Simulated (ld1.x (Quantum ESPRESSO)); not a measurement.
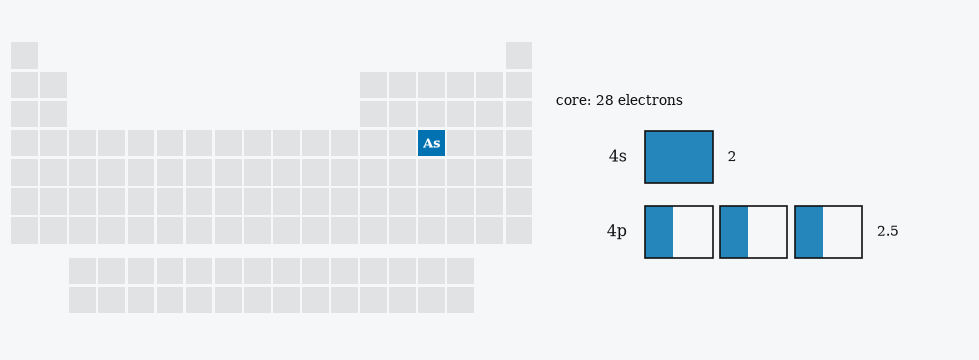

Left, the place of arsenic in the periodic table; right, the valence shells of the reference configuration: a box for each of the 2l + 1 orbitals, shaded by the share of the shell that is filled, with the electron count at the right.

**Pseudopotential generation: As (part 1 of 2)**

- system: arsenic (As, Z = 33), core [Ar] 3d10, reference valence 4s2 4p2.5 (an ion of charge +0.5), valence charge 5.
- method: TM potential, LDA (PZ), scalar-relativistic, made with ld1.x (Quantum ESPRESSO) 7.5

**Input file**
```
 &input
   title='As', zed=33., rel=1, dft='PZ', iswitch=3,
   config='[Ar] 3d10 4s2 4p2.5',
   nld=2, rlderiv=1.85, eminld=-3.0, emaxld=5.0, deld=0.02
 /
 &inputp
   pseudotype=2, tm=.true., lloc=-1, rcloc=1.05,
   nlcc=.false.,
   file_pseudopw='As.UPF', file_wfcaegen='ae.wfc', file_wfcncgen='nc.wfc', file_beta='beta', file_chi='chi'
 /
2
4S  1  0   2.00   0.00  1.35  1.35  0.0
4P  2  1   2.50   0.00  1.70  1.70  0.0
 &test
   configts(1)='4s2 4p2.5'
 /
```

**Input of the test run**
```
 &input
   title='As', zed=33., rel=1, dft='PZ', iswitch=2,
   config='[Ar] 3d10 4s2 4p2.5'
 /
 &test
   file_pseudo='As.UPF', nconf=10,
   configts(1)='4s2 4p2.5',
   configts(2)='4s2 4p3',
   configts(3)='4s2 4p2',
   configts(4)='4s2 4p1',
   configts(5)='4s1 4p4',
   configts(6)='4s2 4p0',
   configts(7)='4s0 4p5',
   configts(8)='4s1 4p3',
   configts(9)='4s2 4p2.5', lsdts(9)=1,
   configts(10)='4s2 4p3', lsdts(10)=1
 /
```

Hardware: 1 CPU thread, shared host.

Run as:
```bash
ld1.x < As.in > As.out
```

**The program's output**
```
     Program LD1 v.7.5
     --------------------------- All-electron run ----------------------------

     As
     scalar relativistic calculation

     atomic number is 33.00
     dft =PZ   lsd =0 sic =0 latt =0  beta=0.20 tr2=1.0E-14
     Exchange-correlation= PZ
                           (   1   1   0   0   0   0   0)
     mesh =1209 r(mesh) =  99.83237 a.u. xmin = -7.00 dx = 0.01250
     1 Ry =  13.60569312 eV, c = 137.03599908

     n l     nl                  e(Ry)          e(Ha)          e(eV)
     1 0     1S 1( 2.00)      -860.1901      -430.0950    -11703.4819
     2 0     2S 1( 2.00)      -109.4393       -54.7197     -1488.9981
     2 1     2P 1( 6.00)       -96.1098       -48.0549     -1307.6400
     3 0     3S 1( 2.00)       -14.2692        -7.1346      -194.1425
     3 1     3P 1( 6.00)       -10.1470        -5.0735      -138.0574
     3 2     3D 1(10.00)        -3.3463        -1.6732       -45.5291
     4 0     4S 1( 2.00)        -1.3940        -0.6970       -18.9668
     4 1     4P 1( 2.50)        -0.6811        -0.3406        -9.2673

     final scf error:  2.2E-15 reached in  26 iterations

     Etot =   -4515.234160 Ry,   -2257.617080 Ha,  -61432.890360 eV

     Ekin =    4600.536694 Ry,    2300.268347 Ha,   62593.490464 eV
     Encl =  -10879.161761 Ry,   -5439.580881 Ha, -148018.536361 eV
     Eh   =    1924.146402 Ry,     962.073201 Ha,   26179.345467 eV
     Exc  =    -160.755495 Ry,     -80.377747 Ha,   -2187.189931 eV

     normalization and overlap integrals

     s(1S/1S) =  1.000000  <r> =   0.0456  <r2> =    0.0028  r(max) =   0.0299
     s(2S/2S) =  1.000000  <r> =   0.2031  <r2> =    0.0486  r(max) =   0.1701
     s(2P/2P) =  1.000000  <r> =   0.1774  <r2> =    0.0385  r(max) =   0.1358
     s(3S/3S) =  1.000000  <r> =   0.5995  <r2> =    0.4144  r(max) =   0.5239
     s(3P/3P) =  1.000000  <r> =   0.6180  <r2> =    0.4491  r(max) =   0.5239
     s(3D/3D) =  1.000000  <r> =   0.6784  <r2> =    0.5825  r(max) =   0.4740
     s(4S/4S) =  1.000000  <r> =   1.9012  <r2> =    4.1536  r(max) =   1.5936
     s(4P/4P) =  1.000000  <r> =   2.4104  <r2> =    6.8035  r(max) =   1.9222

     ------------------------ End of All-electron run ------------------------

     --------------------- Generating NC pseudopotential ---------------------

      Generating local potential from pseudized AE potential:
      Matching radius rcloc =   1.0500

      Local pseudo, rcloc= 1.055 Estimated cut-off energy=    21.88 Ry

      Wfc   4S  rcut= 1.355  Using Troullier-Martins method

      Wfc   4P  rcut= 1.696  Using Troullier-Martins method

     ------------------- End of pseudopotential generation -------------------

     --------------------------- All-electron run ----------------------------

     As
     scalar relativistic calculation

     atomic number is 33.00
     dft =PZ   lsd =0 sic =0 latt =0  beta=0.20 tr2=1.0E-14
     Exchange-correlation= PZ
                           (   1   1   0   0   0   0   0)
     mesh =1209 r(mesh) =  99.83237 a.u. xmin = -7.00 dx = 0.01250
     1 Ry =  13.60569312 eV, c = 137.03599908

     n l     nl                  e(Ry)          e(Ha)          e(eV)
     1 0     1S 1( 2.00)      -860.1901      -430.0950    -11703.4819
     2 0     2S 1( 2.00)      -109.4393       -54.7197     -1488.9981
     2 1     2P 1( 6.00)       -96.1098       -48.0549     -1307.6400
     3 0     3S 1( 2.00)       -14.2692        -7.1346      -194.1425
     3 1     3P 1( 6.00)       -10.1470        -5.0735      -138.0574
     3 2     3D 1(10.00)        -3.3463        -1.6732       -45.5291
     4 0     4S 1( 2.00)        -1.3940        -0.6970       -18.9668
     4 1     4P 1( 2.50)        -0.6811        -0.3406        -9.2673

     final scf error:  2.2E-15 reached in  26 iterations

     Etot =   -4515.234160 Ry,   -2257.617080 Ha,  -61432.890360 eV

     Ekin =    4600.536694 Ry,    2300.268347 Ha,   62593.490464 eV
     Encl =  -10879.161761 Ry,   -5439.580881 Ha, -148018.536361 eV
     Eh   =    1924.146402 Ry,     962.073201 Ha,   26179.345467 eV
     Exc  =    -160.755495 Ry,     -80.377747 Ha,   -2187.189931 eV

     normalization and overlap integrals

     s(1S/1S) =  1.000000  <r> =   0.0456  <r2> =    0.0028  r(max) =   0.0299
     s(2S/2S) =  1.000000  <r> =   0.2031  <r2> =    0.0486  r(max) =   0.1701
     s(2P/2P) =  1.000000  <r> =   0.1774  <r2> =    0.0385  r(max) =   0.1358
     s(3S/3S) =  1.000000  <r> =   0.5995  <r2> =    0.4144  r(max) =   0.5239
     s(3P/3P) =  1.000000  <r> =   0.6180  <r2> =    0.4491  r(max) =   0.5239
     s(3D/3D) =  1.000000  <r> =   0.6784  <r2> =    0.5825  r(max) =   0.4740
     s(4S/4S) =  1.000000  <r> =   1.9012  <r2> =    4.1536  r(max) =   1.5936
     s(4P/4P) =  1.000000  <r> =   2.4104  <r2> =    6.8035  r(max) =   1.9222

     ------------------------ End of All-electron run ------------------------

     Computing logarithmic derivative in   1.83999
     Computing logarithmic derivative in   1.83999
     Computing the partial wave expansion
     R is outside the sphere for l=    0 j= 0.00
     R is outside the sphere for l=    1 j= 0.00

     ---------------------- Testing the pseudopotential ----------------------

     As
     scalar relativistic calculation

     atomic number is 33.00   valence charge is  5.00
     dft =PZ   lsd =0 sic =0 latt =0  beta=0.20 tr2=1.0E-14
     mesh =1209 r(mesh) =  99.83237 xmin = -7.00 dx = 0.01250

     n l     nl             e AE (Ry)        e PS (Ry)    De AE-PS (Ry)
     1 0     4S   1( 2.00)       -1.39404       -1.39404        0.00000
     2 1     4P   1( 2.50)       -0.68113       -0.68113       -0.00000

     eps = 1.4E-16  iter =  4

     Etot =   -4515.234160 Ry,   -2257.617080 Ha,  -61432.890360 eV
     Etotps =   -12.108210 Ry,      -6.054105 Ha,    -164.740596 eV

     Ekin =       3.924330 Ry,       1.962165 Ha,      53.393223 eV
     Encl =     -25.417550 Ry,     -12.708775 Ha,    -345.823391 eV
     Ehrt =       8.385047 Ry,       4.192524 Ha,     114.084376 eV
     Ecxc =      -2.526395 Ry,      -1.263198 Ha,     -34.373357 eV
     Epseu=       3.526359 Ry,       1.763179 Ha,      47.978552 eV

     ---------------------- End of pseudopotential test ----------------------
```

**Output of the test run (extracts)**
```
     ---------------------- Testing the pseudopotential ----------------------

     As
     scalar relativistic calculation

     atomic number is 33.00   valence charge is  5.00
     dft =PZ   lsd =0 sic =0 latt =0  beta=0.20 tr2=1.0E-14
     mesh =1209 r(mesh) =  99.83237 xmin = -7.00 dx = 0.01250

     n l     nl             e AE (Ry)        e PS (Ry)    De AE-PS (Ry)
     1 0     4S   1( 2.00)       -1.39404       -1.39404        0.00000
     2 1     4P   1( 2.50)       -0.68113       -0.68113       -0.00000

     eps = 2.2E-15  iter =  4

     Etot =   -4515.234160 Ry,   -2257.617080 Ha,  -61432.890360 eV
     Etotps =   -12.108211 Ry,      -6.054105 Ha,    -164.740598 eV

     Ekin =       3.924329 Ry,       1.962165 Ha,      53.393219 eV
     Encl =     -25.417550 Ry,     -12.708775 Ha,    -345.823385 eV
     Ehrt =       8.385047 Ry,       4.192523 Ha,     114.084375 eV
     Ecxc =      -2.526395 Ry,      -1.263198 Ha,     -34.373356 eV
     Epseu=       3.526358 Ry,       1.763179 Ha,      47.978549 eV

     ---------------------- End of pseudopotential test ----------------------

     ---------------------- Testing the pseudopotential ----------------------

     As
     scalar relativistic calculation

     atomic number is 33.00   valence charge is  5.00
     dft =PZ   lsd =0 sic =0 latt =0  beta=0.20 tr2=1.0E-14
     mesh =1209 r(mesh) =  99.83237 xmin = -7.00 dx = 0.01250

     n l     nl             e AE (Ry)        e PS (Ry)    De AE-PS (Ry)
     1 0     4S   1( 2.00)       -1.08063       -1.08102        0.00039
     2 1     4P   1( 3.00)       -0.39303       -0.39330        0.00027

     eps = 5.9E-15  iter =  7

     Etot =   -4515.501452 Ry,   -2257.750726 Ha,  -61436.527055 eV
     Etotps =   -12.375622 Ry,      -6.187811 Ha,    -168.378920 eV
     dEtot_ae =      -0.267292 Ry
     dEtot_ps =      -0.267412 Ry,   Delta E=       0.000120 Ry

     Ekin =       4.121800 Ry,       2.060900 Ha,      56.079951 eV
     Encl =     -27.139959 Ry,     -13.569980 Ha,    -369.257954 eV
     Ehrt =       9.875298 Ry,       4.937649 Ha,     134.360279 eV
     Ecxc =      -2.769869 Ry,      -1.384934 Ha,     -37.685986 eV
     Epseu=       3.537107 Ry,       1.768553 Ha,      48.124789 eV

     ---------------------- End of pseudopotential test ----------------------

     ---------------------- Testing the pseudopotential ----------------------

     As
     scalar relativistic calculation

     atomic number is 33.00   valence charge is  5.00
     dft =PZ   lsd =0 sic =0 latt =0  beta=0.20 tr2=1.0E-14
     mesh =1209 r(mesh) =  99.83237 xmin = -7.00 dx = 0.01250

     n l     nl             e AE (Ry)        e PS (Ry)    De AE-PS (Ry)
     1 0     4S   1( 2.00)       -1.73510       -1.73432       -0.00078
     2 1     4P   1( 2.00)       -0.99552       -0.99497       -0.00054

     eps = 5.7E-16  iter =  9

     Etot =   -4514.816057 Ry,   -2257.408029 Ha,  -61427.201784 eV
     Etotps =   -11.690167 Ry,      -5.845083 Ha,    -159.052824 eV
     dEtot_ae =       0.418103 Ry
     dEtot_ps =       0.418044 Ry,   Delta E=       0.000059 Ry

     Ekin =       3.648474 Ry,       1.824237 Ha,      49.640018 eV
     Encl =     -23.480625 Ry,     -11.740313 Ha,    -319.470184 eV
     Ehrt =       6.918152 Ry,       3.459076 Ha,      94.126251 eV
     Ecxc =      -2.259309 Ry,      -1.129654 Ha,     -30.739459 eV
     Epseu=       3.483141 Ry,       1.741571 Ha,      47.390550 eV

     ---------------------- End of pseudopotential test ----------------------

     ---------------------- Testing the pseudopotential ----------------------

     As
     scalar relativistic calculation

     atomic number is 33.00   valence charge is  5.00
     dft =PZ   lsd =0 sic =0 latt =0  beta=0.20 tr2=1.0E-14
     mesh =1209 r(mesh) =  99.83237 xmin = -7.00 dx = 0.01250

     n l     nl             e AE (Ry)        e PS (Ry)    De AE-PS (Ry)
     1 0     4S   1( 2.00)       -2.48256       -2.47852       -0.00404
     2 1     4P   1( 1.00)       -1.68735       -1.68469       -0.00265

     eps = 9.7E-17  iter =  9

     Etot =   -4513.481142 Ry,   -2256.740571 Ha,  -61409.039328 eV
     Etotps =   -10.356515 Ry,      -5.178258 Ha,    -140.907567 eV
     dEtot_ae =       1.753019 Ry
     dEtot_ps =       1.751696 Ry,   Delta E=       0.001323 Ry

     Ekin =       2.866577 Ry,       1.433289 Ha,      39.001768 eV
     Encl =     -19.027233 Ry,      -9.513616 Ha,    -258.878690 eV
     Ehrt =       4.225663 Ry,       2.112831 Ha,      57.493072 eV
     Ecxc =      -1.681861 Ry,      -0.840930 Ha,     -22.882880 eV
     Epseu=       3.260338 Ry,       1.630169 Ha,      44.359163 eV

     ---------------------- End of pseudopotential test ----------------------

     ---------------------- Testing the pseudopotential ----------------------

     As
     scalar relativistic calculation

     atomic number is 33.00   valence charge is  5.00
     dft =PZ   lsd =0 sic =0 latt =0  beta=0.20 tr2=1.0E-14
     mesh =1209 r(mesh) =  99.83237 xmin = -7.00 dx = 0.01250

     n l     nl             e AE (Ry)        e PS (Ry)    De AE-PS (Ry)
     1 0     4S   1( 1.00)       -1.14564       -1.14458       -0.00106
     2 1     4P   1( 4.00)       -0.43953       -0.43954        0.00001

     eps = 3.8E-15  iter =  9

     Etot =   -4514.804494 Ry,   -2257.402247 Ha,  -61427.044451 eV
     Etotps =   -11.679046 Ry,      -5.839523 Ha,    -158.901521 eV
     dEtot_ae =       0.429666 Ry
     dEtot_ps =       0.429164 Ry,   Delta E=       0.000502 Ry

     Ekin =       4.549622 Ry,       2.274811 Ha,      61.900754 eV
     Encl =     -26.158507 Ry,     -13.079253 Ha,    -355.904617 eV
     Ehrt =       9.595775 Ry,       4.797887 Ha,     130.557167 eV
     Ecxc =      -2.699004 Ry,      -1.349502 Ha,     -36.721821 eV
     Epseu=       3.033068 Ry,       1.516534 Ha,      41.266996 eV

     ---------------------- End of pseudopotential test ----------------------

     ---------------------- Testing the pseudopotential ----------------------

     As
     scalar relativistic calculation

     atomic number is 33.00   valence charge is  5.00
     dft =PZ   lsd =0 sic =0 latt =0  beta=0.20 tr2=1.0E-14
     mesh =1209 r(mesh) =  99.83237 xmin = -7.00 dx = 0.01250

     n l     nl             e AE (Ry)        e PS (Ry)    De AE-PS (Ry)
     1 0     4S   1( 2.00)       -3.29733       -3.28587       -0.01146  !
     2 1     4P   1( 0.00)       -2.44402       -2.43692       -0.00711  !

     eps = 9.1E-16  iter =  9

     Etot =   -4511.420230 Ry,   -2255.710115 Ha,  -61380.999203 eV
     Etotps =    -8.299895 Ry,      -4.149947 Ha,    -112.925823 eV
     dEtot_ae =       3.813930 Ry
     dEtot_ps =       3.808316 Ry,   Delta E=       0.005614 Ry

     Ekin =       1.781473 Ry,       0.890737 Ha,      24.238181 eV
     Encl =     -13.837231 Ry,      -6.918616 Ha,    -188.265124 eV
     Ehrt =       2.057162 Ry,       1.028581 Ha,      27.989111 eV
     Ecxc =      -1.084288 Ry,      -0.542144 Ha,     -14.752489 eV
     Epseu=       2.782989 Ry,       1.391495 Ha,      37.864498 eV

     ---------------------- End of pseudopotential test ----------------------
```

(Continued in part 2.) Outcome of the run: generated, with a ghost state.

Timing: the calculation behind this took 2 s (wall time) on one thread (processor not recorded).
